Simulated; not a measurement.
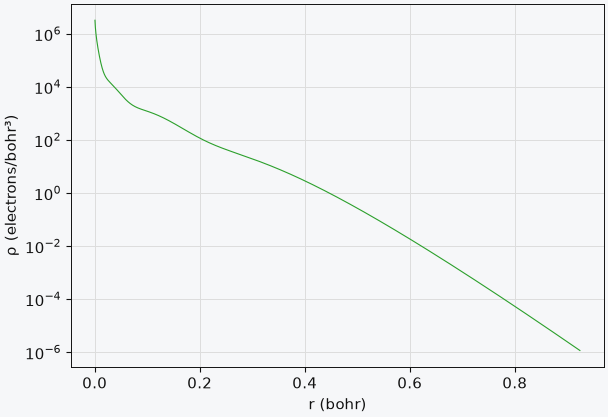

System: Am⁶³⁺ (Z = 95, 32 electrons), configuration [Ar] 3d10 4s2 4p2 (4p1/2: 2). Computed with the in-house radial solver: Dirac Kohn-Sham, LDA (Slater exchange, Perdew-Wang correlation), spin-unpolarised, spherical densities, finite nucleus.

```
Z 95
configuration [Ar] 3d10 4s2 4p2
relativity Dirac
functional lda,pw
spin unpolarised
j_filling energy
nucleus finite rms 5.9048 fm
c 137.035999084
```

The plot shows the electron density ρ(r) on a logarithmic scale.

What does the plot show?

The density falls from 3.3×10⁶ electrons/bohr³ at the inner end (r = 0.00053 bohr) to 0.001 at r = 0.703 bohr, a common measure of the size of an atom or ion. The steps in the slope mark the shells; the radial density has its minima at 0.017 and 0.074 bohr.

Run time: the run behind this took 0.06 s on one thread (processor not recorded).
